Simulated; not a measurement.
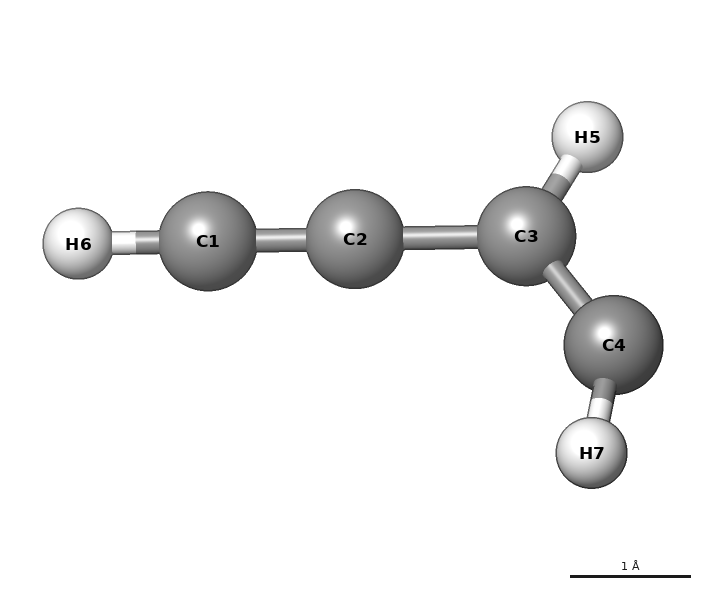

Numbered structure. Charge 0, doublet. The computed structure is the end point of a PBE-D4/def2-SVP optimisation. No frequency run is at hand to confirm it as a minimum.

Which atoms are bonded, and how long are the bonds?

```tsv
bond	length (Å)
C1–C2	1.227
C1–H6	1.081
C2–C3	1.428
C3–C4	1.335
C3–H5	1.110
C4–H7	1.098
```

Run time: a run of the calculation behind this (7 atoms in its input) took 15 s on 2 threads of Intel Xeon Platinum 8259CL. The host was shared, and the program was a development build.
